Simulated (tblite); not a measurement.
Run report: C₂H₁₁AsO₂Si₃, geometry relaxation (part 2 of 2)

C₂H₁₁AsO₂Si₃, SMILES O=CO[SiH2][As]([SiH3])C[SiH3]; GFN2-xTB geometry optimisation, gas phase (tblite 0.8.0). It belongs to a series of runs on one base structure; here: constitutional isomer.

Geometry of the input (Å):
```
O  3.3595  -0.6804  1.0495
C  3.5907  -0.0097  -0.0028
O  2.6468  0.1393  -0.9932
Si 1.0314  -0.5284  -0.9073
As -0.0833  0.3577  0.9454
Si -0.1846  2.4633  -0.0412
C  -1.8785  -0.1386  0.2851
Si -2.2413  -1.9077  0.7599
H  4.5732  0.4388  -0.1144
H  1.1185  -1.9973  -0.7501
H  0.2924  -0.2157  -2.1314
H  -1.0943  3.3156  0.7383
H  -0.6798  2.3491  -1.4083
H  1.1705  3.0551  -0.0529
H  -1.9550  -0.0169  -0.8102
H  -2.6361  0.5152  0.7827
H  -2.1551  -2.0593  2.2186
H  -3.6061  -2.2660  0.3106
H  -1.2787  -2.8049  0.1140
```

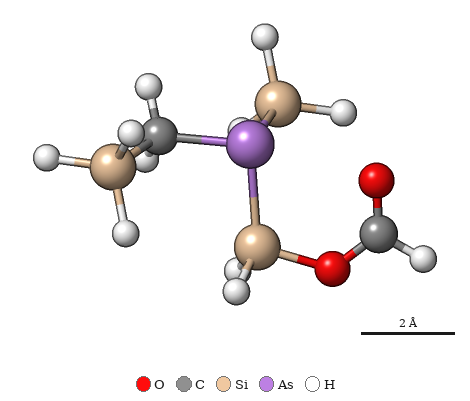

Fig. 1: The geometry at step 84 of the log (ball-and-stick view, seen at a tilt).

**Trajectory as extended XYZ, continued**
```
19
Properties=species:S:1:pos:R:3:forces:R:3 step=42 energy=-697.77447
O     2.9398   -0.1081    1.1554   -0.0060   0.0700  -0.0970
C     3.3410    0.0552    0.0354    0.0060   0.0060   0.0340
O     2.6651   -0.1255   -1.0531   -0.0450  -0.0210   0.0670
Si    1.0659   -0.6942   -0.9803   -0.0200   0.0140   0.1130
As    0.0182    0.2998    0.8135   -0.0450  -0.0300  -0.0480
Si   -0.1119    2.4720   -0.0279    0.0490   0.0700   0.0550
C    -1.8714   -0.1590    0.3352    0.1190   0.0310   0.0480
Si   -2.2670   -1.9583    0.7837   -0.0100   0.0350  -0.0490
H     4.3697    0.3949   -0.1757    0.0770   0.0150  -0.0140
H     1.2693   -2.1471   -0.8598   -0.0350   0.0130  -0.0120
H     0.7441   -0.3874   -2.3764   -0.0130   0.0080  -0.0620
H    -1.0035    3.2529    0.8466   -0.0070  -0.0060   0.0410
H    -0.6692    2.6528   -1.3813    0.0250  -0.1010  -0.0160
H     1.1979    3.1329   -0.0086    0.0370   0.0130  -0.0230
H    -2.0594    0.0582   -0.7200   -0.0560  -0.0520   0.0970
H    -2.5175    0.4903    0.9334   -0.0050   0.0220  -0.1080
H    -2.1547   -2.1175    2.2387   -0.0200  -0.0030  -0.0080
H    -3.6305   -2.2376    0.3294   -0.0890  -0.0600   0.0210
H    -1.3359   -2.8651    0.1044    0.0380  -0.0260  -0.0380
19
Properties=species:S:1:pos:R:3:forces:R:3 step=53 energy=-697.81519
O     2.8794    0.2992    1.1526   -0.0130   0.0410  -0.4140
C     3.3151    0.1581    0.0377   -0.1430  -0.0890   0.2190
O     2.6781   -0.2767   -1.0012   -0.0020   0.0490   0.1620
Si    1.0402   -0.7437   -1.0072    0.1560   0.0100   0.0850
As    0.0237    0.2492    0.7974   -0.0270  -0.0210   0.0600
Si   -0.0356    2.4601    0.0312   -0.0280  -0.2090   0.0020
C    -1.8811   -0.1594    0.3313    0.0020   0.0270  -0.0010
Si   -2.2984   -1.9605    0.7661    0.0150   0.0090  -0.0250
H     4.3650    0.4000   -0.1994    0.1000   0.0090  -0.0670
H     1.1651   -2.2116   -0.9233   -0.0030   0.0620   0.0010
H     0.8175   -0.4119   -2.4214   -0.0560   0.0300   0.0000
H    -0.9336    3.1997    0.9315   -0.0030   0.0630  -0.0070
H    -0.6010    2.5582   -1.3263   -0.0480   0.0310  -0.0370
H     1.2592    3.1394   -0.0118    0.0660   0.0030   0.0410
H    -2.0955    0.0622   -0.7151    0.0320  -0.0380  -0.0480
H    -2.5069    0.5137    0.9215   -0.0420  -0.0170   0.0400
H    -2.1583   -2.1321    2.2192    0.0180  -0.0120  -0.0350
H    -3.6738   -2.2967    0.3744    0.0090   0.0550  -0.0100
H    -1.3686   -2.8382    0.0353   -0.0330  -0.0020   0.0350
19
Properties=species:S:1:pos:R:3:forces:R:3 step=63 energy=-697.85691
O     2.7907    0.6662    0.9977    0.2100  -0.0490  -0.3360
C     3.3036    0.2442   -0.0093   -0.1080  -0.0640   0.2960
O     2.7087   -0.4068   -0.9524    0.0890   0.1560   0.0840
Si    1.0501   -0.7472   -0.9583   -0.1240  -0.1190   0.0070
As    0.0123    0.1908    0.8658   -0.0290   0.0720  -0.0740
Si    0.0019    2.3849    0.0873    0.0860   0.0170  -0.0130
C    -1.8834   -0.1676    0.3169    0.0330  -0.0380   0.0260
Si   -2.3155   -1.9619    0.7372   -0.0420  -0.0500   0.0390
H     4.3871    0.3668   -0.2101   -0.0860   0.0210   0.0060
H     1.1220   -2.2193   -0.9407    0.0070   0.0420  -0.0260
H     0.7928   -0.3278   -2.3473   -0.0190  -0.0070   0.0210
H    -0.8699    3.2015    0.9431   -0.0350   0.0360   0.0390
H    -0.5673    2.4616   -1.2703   -0.0470   0.0270  -0.0720
H     1.3155    3.0312    0.0205   -0.0090  -0.0090   0.0210
H    -2.0575    0.0453   -0.7413    0.0750   0.0020   0.0450
H    -2.5371    0.4988    0.8859    0.0360   0.0140  -0.0010
H    -2.1430   -2.1645    2.1816    0.0150  -0.0010   0.0090
H    -3.7130   -2.2403    0.3919   -0.0150  -0.0150  -0.0500
H    -1.4076   -2.8464   -0.0057   -0.0370  -0.0360  -0.0230
19
Properties=species:S:1:pos:R:3:forces:R:3 step=74 energy=-697.87065
O     2.8030    0.7279    0.9782    0.0000   0.0180   0.0150
C     3.3038    0.2539   -0.0055    0.0260  -0.0280   0.0120
O     2.6955   -0.3824   -0.9471    0.0000  -0.0200  -0.0340
Si    1.0403   -0.7515   -0.9515    0.0030   0.0110  -0.0050
As    0.0243    0.2111    0.8655   -0.0090   0.0100   0.0140
Si    0.0029    2.4047    0.0743   -0.0070  -0.0250   0.0080
C    -1.8629   -0.1876    0.3323   -0.0030   0.0010   0.0110
Si   -2.3291   -1.9782    0.7424    0.0040  -0.0110  -0.0140
H     4.3907    0.3277   -0.1987    0.0220   0.0130  -0.0060
H     1.1393   -2.2184   -0.9479   -0.0040  -0.0120   0.0090
H     0.7589   -0.3384   -2.3374    0.0000   0.0030   0.0090
H    -0.8634    3.2190    0.9444   -0.0010   0.0060  -0.0080
H    -0.5764    2.4914   -1.2829    0.0020   0.0260  -0.0020
H     1.3274    3.0253    0.0313   -0.0050   0.0270  -0.0170
H    -2.0192    0.0234   -0.7283    0.0000  -0.0030   0.0130
H    -2.5162    0.4884    0.8901   -0.0090   0.0010  -0.0020
H    -2.1491   -2.1918    2.1840   -0.0170  -0.0090  -0.0060
H    -3.7243   -2.2317    0.3654   -0.0100   0.0130   0.0130
H    -1.4556   -2.8835   -0.0160    0.0110  -0.0220  -0.0110
19
Properties=species:S:1:pos:R:3:forces:R:3 step=84 energy=-697.87249
O     2.8183    0.7368    0.9698   -0.0130   0.0040   0.0120
C     3.3156    0.2510   -0.0099    0.0050  -0.0140  -0.0090
O     2.7012   -0.3855   -0.9486   -0.0130  -0.0120   0.0070
Si    1.0434   -0.7476   -0.9407    0.0120   0.0140  -0.0050
As    0.0253    0.2178    0.8745    0.0050   0.0260   0.0050
Si    0.0015    2.4113    0.0736   -0.0120   0.0010  -0.0080
C    -1.8593   -0.1958    0.3385    0.0090   0.0040   0.0010
Si   -2.3316   -1.9887    0.7376   -0.0030   0.0090  -0.0040
H     4.4030    0.3160   -0.2036    0.0190   0.0050  -0.0090
H     1.1374   -2.2147   -0.9362   -0.0030  -0.0130   0.0080
H     0.7506   -0.3323   -2.3229    0.0050   0.0010  -0.0040
H    -0.8661    3.2308    0.9386    0.0050  -0.0080  -0.0020
H    -0.5755    2.5067   -1.2846   -0.0070  -0.0040   0.0040
H     1.3205    3.0445    0.0179   -0.0050   0.0000   0.0060
H    -2.0076    0.0155   -0.7231   -0.0100  -0.0040   0.0030
H    -2.5210    0.4778    0.8899    0.0080  -0.0060   0.0030
H    -2.1663   -2.2135    2.1789    0.0070  -0.0080   0.0000
H    -3.7325   -2.2201    0.3670   -0.0050   0.0020  -0.0080
H    -1.4669   -2.9007   -0.0244   -0.0040   0.0020   0.0000
19
Properties=species:S:1:pos:R:3:forces:R:3 step=95 energy=-697.87331
O     2.8291    0.7420    0.9637    0.0000   0.0010  -0.0070
C     3.3246    0.2469   -0.0125   -0.0010  -0.0030   0.0010
O     2.7084   -0.4060   -0.9388    0.0020   0.0040   0.0020
Si    1.0472   -0.7478   -0.9348    0.0030  -0.0030   0.0050
As    0.0296    0.2274    0.8754    0.0040  -0.0020   0.0030
Si   -0.0072    2.4166    0.0688    0.0000   0.0050   0.0010
C    -1.8543   -0.1959    0.3441    0.0020   0.0000   0.0020
Si   -2.3318   -1.9896    0.7343   -0.0040   0.0000  -0.0040
H     4.4105    0.3173   -0.2153    0.0020  -0.0020   0.0060
H     1.1248   -2.2163   -0.9189   -0.0030   0.0000  -0.0070
H     0.7645   -0.3281   -2.3182    0.0020  -0.0130  -0.0020
H    -0.8715    3.2327    0.9393   -0.0090  -0.0020  -0.0030
H    -0.5897    2.5079   -1.2872   -0.0030   0.0010   0.0060
H     1.3095    3.0544    0.0155   -0.0010   0.0000  -0.0060
H    -2.0099    0.0156   -0.7165    0.0060   0.0080   0.0030
H    -2.5147    0.4760    0.8991   -0.0010  -0.0060   0.0050
H    -2.1664   -2.2329    2.1726    0.0050   0.0030  -0.0050
H    -3.7338   -2.2065    0.3585   -0.0070   0.0000   0.0010
H    -1.4785   -2.9045   -0.0366    0.0040   0.0080  -0.0020
19
Properties=species:S:1:pos:R:3:forces:R:3 step=105 energy=-697.87389
O     2.8287    0.7652    0.9477   -0.0010   0.0080   0.0130
C     3.3288    0.2480   -0.0145   -0.0040  -0.0120  -0.0090
O     2.7160   -0.4221   -0.9305   -0.0130  -0.0040  -0.0030
Si    1.0515   -0.7527   -0.9324    0.0010  -0.0010   0.0050
As    0.0362    0.2307    0.8770    0.0150  -0.0230  -0.0060
Si   -0.0136    2.4188    0.0714   -0.0020   0.0080  -0.0080
C    -1.8484   -0.1939    0.3524   -0.0040   0.0050   0.0000
Si   -2.3328   -1.9888    0.7264    0.0020   0.0010  -0.0030
H     4.4160    0.3105   -0.2115    0.0090  -0.0020   0.0030
H     1.1152   -2.2221   -0.9114    0.0090   0.0080   0.0010
H     0.7802   -0.3443   -2.3222   -0.0020  -0.0020   0.0120
H    -0.8828    3.2303    0.9415   -0.0010  -0.0020   0.0030
H    -0.6043    2.5044   -1.2808   -0.0050   0.0000  -0.0060
H     1.2994    3.0621    0.0082    0.0000   0.0060   0.0000
H    -2.0072    0.0292   -0.7054   -0.0030   0.0030  -0.0020
H    -2.5066    0.4724    0.9163   -0.0040   0.0060   0.0060
H    -2.1617   -2.2472    2.1611    0.0040   0.0010   0.0010
H    -3.7384   -2.1928    0.3562   -0.0010  -0.0020   0.0010
H    -1.4861   -2.8986   -0.0569    0.0030   0.0000  -0.0060
19
Properties=species:S:1:pos:R:3:forces:R:3 step=116 energy=-697.87447
O     2.8336    0.7773    0.9376    0.0020   0.0050   0.0070
C     3.3348    0.2413   -0.0138    0.0030  -0.0060   0.0010
O     2.7210   -0.4364   -0.9233    0.0010   0.0000  -0.0080
Si    1.0561   -0.7622   -0.9255   -0.0040  -0.0020  -0.0020
As    0.0423    0.2334    0.8770    0.0080  -0.0010   0.0010
Si   -0.0237    2.4208    0.0665    0.0000  -0.0020   0.0000
C    -1.8464   -0.1849    0.3613    0.0040   0.0040   0.0010
Si   -2.3296   -1.9842    0.7142    0.0010   0.0050   0.0010
H     4.4244    0.2898   -0.2043   -0.0080   0.0010   0.0030
H     1.1250   -2.2311   -0.8987   -0.0020   0.0050   0.0040
H     0.7839   -0.3599   -2.3163   -0.0010  -0.0010   0.0000
H    -0.8977    3.2189    0.9446    0.0000   0.0030  -0.0020
H    -0.6271    2.4978   -1.2811    0.0020   0.0000  -0.0020
H     1.2793    3.0834   -0.0053    0.0000  -0.0020  -0.0010
H    -2.0143    0.0544   -0.6915   -0.0020  -0.0020   0.0010
H    -2.4968    0.4756    0.9414   -0.0070  -0.0040  -0.0020
H    -2.1456   -2.2583    2.1446    0.0040  -0.0050  -0.0030
H    -3.7389   -2.1831    0.3548    0.0020  -0.0020   0.0000
H    -1.4900   -2.8832   -0.0898   -0.0030   0.0040   0.0000
```

**Results in brief**

```json
{"quantity": "outcome", "value": "converged"}
{"quantity": "total energy", "value": "−697.8745 eV"}
{"quantity": "hardware", "value": "1 CPU thread, shared host"}
{"quantity": "wall time", "value": "2.2 s"}
{"quantity": "peak memory", "value": "0.18 GiB"}
```

Hardware used: one thread of Arm Neoverse N1. The machine was shared with other jobs.
